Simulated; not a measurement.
# Nudged elastic band, with input and output: C₃H₆BN (part 2 of 2)

Continued. System: C₃H₆BN, SMILES BNC=C=C. Method: RKS BHLYP-D4/def2-SVP. It belongs to a series of runs on one base structure; here: band between the two ends.

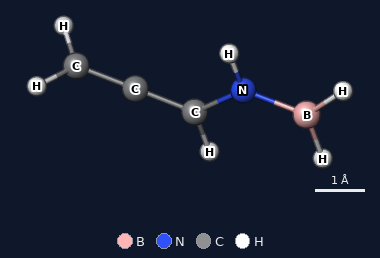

Fig. 1: The starting structure (ball-and-stick view, seen at a tilt).

The last band as extended XYZ, continued
```
11
Properties=species:S:1:pos:R:3:forces:R:3 image=5 energy=-5366.78942
B    -0.7379    0.8190    1.7361    0.0029  -0.0162  -0.0047
N     0.2309    1.0235    0.7634   -0.0120   0.0028  -0.0007
C     0.1706    0.6470   -0.6014    0.0140   0.0187  -0.0065
C     0.2826   -0.5802   -1.0272    0.0049  -0.0022   0.0118
C     0.4007   -1.7931   -1.4775   -0.0254   0.0056   0.0051
H    -0.5195    1.2174    2.8466   -0.0032  -0.0051  -0.0015
H    -1.7643    0.2748    1.4448    0.0137  -0.0404   0.0020
H     1.0700    1.5256    1.0064   -0.0024   0.0417  -0.0045
H     0.0235    1.4471   -1.3268    0.0277   0.0076  -0.0093
H     1.3717   -2.1939   -1.7594   -0.0097  -0.0090   0.0161
H    -0.4630   -2.4442   -1.5842   -0.0106  -0.0036  -0.0078
11
Properties=species:S:1:pos:R:3:forces:R:3 image=6 energy=-5366.85404
B    -0.5110    0.6314    1.8041    0.0080  -0.0158  -0.0086
N    -0.0149    1.1907    0.6316   -0.0066   0.0212   0.0071
C    -0.0825    0.6748   -0.6780   -0.0004   0.0110  -0.0143
C     0.2236   -0.5458   -1.0227    0.0101  -0.0012   0.0061
C     0.5366   -1.7485   -1.4023   -0.0115  -0.0004   0.0061
H    -0.3334    1.2262    2.8305   -0.0042  -0.0076  -0.0026
H    -1.1162   -0.4003    1.7598    0.0385  -0.0289  -0.0040
H     0.4354    2.0905    0.6787   -0.0321   0.0189  -0.0003
H    -0.4277    1.3661   -1.4460    0.0253   0.0100  -0.0109
H     1.5406   -1.9807   -1.7516   -0.0073  -0.0133   0.0220
H    -0.1853   -2.5615   -1.3834   -0.0198   0.0060  -0.0006
11
Properties=species:S:1:pos:R:3:forces:R:3 image=7 energy=-5366.89599
B    -0.1670    0.6376    1.8092    0.0055  -0.0008   0.0013
N    -0.3917    1.2020    0.5564   -0.0063   0.0077   0.0030
C    -0.4306    0.5694   -0.6978    0.0006  -0.0016  -0.0091
C     0.1495   -0.5571   -1.0124    0.0029  -0.0007   0.0061
C     0.7141   -1.6773   -1.3516   -0.0019   0.0005   0.0026
H    -0.1473    1.3690    2.7588   -0.0026  -0.0034   0.0003
H    -0.0159   -0.5445    1.9107    0.0160  -0.0042  -0.0045
H    -0.5573    2.1923    0.4996   -0.0142   0.0012   0.0004
H    -1.0151    1.0843   -1.4577    0.0085   0.0048  -0.0038
H     1.7104   -1.6991   -1.7890   -0.0002  -0.0044   0.0067
H     0.2161   -2.6336   -1.2054   -0.0083   0.0007  -0.0029
11
Properties=species:S:1:pos:R:3:forces:R:3 image=8 energy=-5366.90438
B     0.0331    0.7577    1.7625    0.0077   0.0003   0.0004
N    -0.6246    1.0992    0.5827   -0.0049   0.0061   0.0027
C    -0.5838    0.4628   -0.6688   -0.0007   0.0105  -0.0061
C     0.1110   -0.5947   -0.9907   -0.0067  -0.0020  -0.0008
C     0.7867   -1.6470   -1.3441    0.0034  -0.0083  -0.0018
H    -0.1464    1.4500    2.7246   -0.0014  -0.0043  -0.0062
H     0.7502   -0.1995    1.7913   -0.0093   0.0079  -0.0019
H    -1.2218    1.9077    0.5861    0.0083  -0.0110   0.0026
H    -1.2069    0.9229   -1.4326    0.0045  -0.0084   0.0085
H     1.7933   -1.5668   -1.7510   -0.0053  -0.0013   0.0055
H     0.3744   -2.6493   -1.2395    0.0044   0.0107  -0.0029
```

The run was set up as follows.

Input
```yaml
crystal:
  periodic: [false, false, false]
  atoms:
    - { symbol: B, position_ang: [-0.579758, 1.542414, 1.695842] }
    - { symbol: "N", position_ang: [-0.036515, 0.49009, 0.966139] }
    - { symbol: C, position_ang: [-0.289956, 0.197325, -0.376736] }
    - { symbol: C, position_ang: [0.236926, -0.792472, -1.046836] }
    - { symbol: C, position_ang: [0.757081, -1.774558, -1.722763] }
    - { symbol: H, position_ang: [-0.266436, 1.668022, 2.844774] }
    - { symbol: H, position_ang: [-1.343524, 2.29101, 1.154235] }
    - { symbol: H, position_ang: [0.606757, -0.14483, 1.409654] }
    - { symbol: H, position_ang: [-0.987482, 0.874146, -0.862939] }
    - { symbol: H, position_ang: [1.689401, -1.656785, -2.272261] }
    - { symbol: H, position_ang: [0.278806, -2.75136, -1.768409] }
basis:
  gaussian: { orbitals: def2-SVP }
hamiltonian:
  xc: { name: BHLYP }
  dispersion: d4
neb:
  order_check: false
  images: 7
  f_tol: 0.05
  max_iterations: 60
  final_atoms:
    - { symbol: B, position_ang: [0.03314933, 0.75768326, 1.76253713] }
    - { symbol: "N", position_ang: [-0.62463971, 1.09921398, 0.58274586] }
    - { symbol: C, position_ang: [-0.58375371, 0.4628457, -0.66875349] }
    - { symbol: C, position_ang: [0.11104535, -0.59471711, -0.99070011] }
    - { symbol: C, position_ang: [0.78671911, -1.64702106, -1.3440628] }
    - { symbol: H, position_ang: [-0.14643623, 1.45000307, 2.72463359] }
    - { symbol: H, position_ang: [0.7501506, -0.19951106, 1.79129566] }
    - { symbol: H, position_ang: [-1.22178267, 1.90769447, 0.58613307] }
    - { symbol: H, position_ang: [-1.20686654, 0.92293692, -1.43262428] }
    - { symbol: H, position_ang: [1.79329031, -1.56680848, -1.75097961] }
    - { symbol: H, position_ang: [0.37442416, -2.6493177, -1.23952502] }
  initial_path:
    images:
      - { positions_ang: [[-0.579758, 1.542414, 1.695842], [-0.036515, 0.49009, 0.966139], [-0.289956, 0.197325, -0.376736], [0.236926, -0.792472, -1.046836], [0.757081, -1.774558, -1.722763], [-0.266436, 1.668022, 2.844774], [-1.343524, 2.29101, 1.154235], [0.606757, -0.14483, 1.409654], [-0.987482, 0.874146, -0.862939], [1.689401, -1.656785, -2.272261], [0.278806, -2.75136, -1.768409]] }
      - { positions_ang: [[-0.65446285, 1.40539861, 1.68128384], [0.0683892, 0.56649599, 0.94797068], [-0.11548052, 0.30641321, -0.41776957], [0.2866914, -0.7458559, -1.04380604], [0.64246479, -1.77629567, -1.68520003], [-0.44205882, 1.52479631, 2.83344679], [-1.49469636, 1.97391742, 1.12285017], [0.77218173, 0.09777475, 1.41909719], [-0.60698455, 1.02784969, -0.93261622], [1.35094822, -1.71710173, -2.35554499], [0.25830775, -2.72039068, -1.54901184]] }
      - { positions_ang: [[-0.72916771, 1.26838323, 1.66672569], [0.1732934, 0.64290198, 0.92980236], [0.05899496, 0.41550143, -0.45880313], [0.3364568, -0.69923981, -1.04077608], [0.52784858, -1.77803333, -1.64763705], [-0.61768164, 1.38157062, 2.82211959], [-1.64586871, 1.65682483, 1.09146535], [0.93760646, 0.3403795, 1.42854038], [-0.22648709, 1.18155339, -1.00229343], [1.01249544, -1.77741847, -2.43882898], [0.23780951, -2.68942137, -1.32961467]] }
      - { positions_ang: [[-0.80387256, 1.13136784, 1.65216753], [0.27819761, 0.71930797, 0.91163403], [0.23347044, 0.52458964, -0.4998367], [0.3862222, -0.65262371, -1.03774613], [0.41323237, -1.779771, -1.61007408], [-0.79330446, 1.23834494, 2.81079238], [-1.79704107, 1.33973225, 1.06008052], [1.10303119, 0.58298424, 1.43798356], [0.15401036, 1.33525708, -1.07197065], [0.67404266, -1.8377352, -2.52211297], [0.21731126, -2.65845205, -1.11021751]] }
      - { positions_ang: [[-0.87857741, 0.99435246, 1.63760938], [0.38310181, 0.79571397, 0.89346571], [0.40794592, 0.63367785, -0.54087026], [0.4359876, -0.60600762, -1.03471617], [0.29861617, -1.78150866, -1.57251111], [-0.96892728, 1.09511925, 2.79946518], [-1.94821343, 1.02263966, 1.0286957], [1.26845592, 0.82558899, 1.44742675], [0.53450781, 1.48896077, -1.14164786], [0.33558988, -1.89805193, -2.60539696], [0.19681301, -2.62748273, -0.89082035]] }
      - { positions_ang: [[-0.65064573, 0.93518516, 1.66884132], [0.13116643, 0.87158897, 0.81578575], [0.16002102, 0.59096981, -0.57284107], [0.35475204, -0.60318499, -1.02371215], [0.4206419, -1.74788676, -1.51539903], [-0.76330452, 1.1838402, 2.78075728], [-1.27362242, 0.71710198, 1.21934569], [0.64589627, 1.09611536, 1.23210333], [0.09916422, 1.34745481, -1.21439197], [0.70001499, -1.81524107, -2.39179262], [0.2412158, -2.63294147, -0.97799652]] }
      - { positions_ang: [[-0.42271404, 0.87601786, 1.70007326], [-0.12076895, 0.94746397, 0.73810578], [-0.08790389, 0.54826177, -0.60481188], [0.27351647, -0.60036236, -1.01270814], [0.54266764, -1.71426486, -1.45828695], [-0.55768176, 1.27256116, 2.76204938], [-0.59903141, 0.4115643, 1.40999568], [0.02333662, 1.36664173, 1.01677991], [-0.33617936, 1.20594885, -1.28713607], [1.0644401, -1.73243021, -2.17818829], [0.28561859, -2.63840022, -1.06517269]] }
      - { positions_ang: [[-0.19478236, 0.81685056, 1.73130519], [-0.37270433, 1.02333897, 0.66042582], [-0.3358288, 0.50555374, -0.63678268], [0.19228091, -0.59753974, -1.00170412], [0.66469337, -1.68064296, -1.40117488], [-0.35205899, 1.36128212, 2.74334149], [0.07555959, 0.10602662, 1.60064567], [-0.59922302, 1.6371681, 0.80145649], [-0.77152295, 1.06444289, -1.35988017], [1.42886521, -1.64961934, -1.96458395], [0.33002137, -2.64385896, -1.15234885]] }
      - { positions_ang: [[0.03314933, 0.75768326, 1.76253713], [-0.62463971, 1.09921398, 0.58274586], [-0.58375371, 0.4628457, -0.66875349], [0.11104535, -0.59471711, -0.99070011], [0.78671911, -1.64702106, -1.3440628], [-0.14643623, 1.45000307, 2.72463359], [0.7501506, -0.19951106, 1.79129566], [-1.22178267, 1.90769447, 0.58613307], [-1.20686654, 0.92293692, -1.43262428], [1.79329031, -1.56680848, -1.75097961], [0.37442416, -2.6493177, -1.23952502]] }
```

Run as:
```bash
dft run input.yaml --threads 2 --pin off --max-ram 3072MiB --backend cpu --events-out ev --progress --plain --runs-dir out
```

Summary

- outcome: converged
- highest image above the start: 0.271 eV
- highest image above the end: 0.146 eV
- hardware: 2 threads of Intel Xeon @ 2.50GHz (Skylake/Cascade Lake), 16 GiB of memory available, shared host
- wall time: 8.9 min (CPU time 17 min)
- peak memory: 0.23 GiB

Notes

Whether the highest image is a saddle point, and of what order, was not checked.
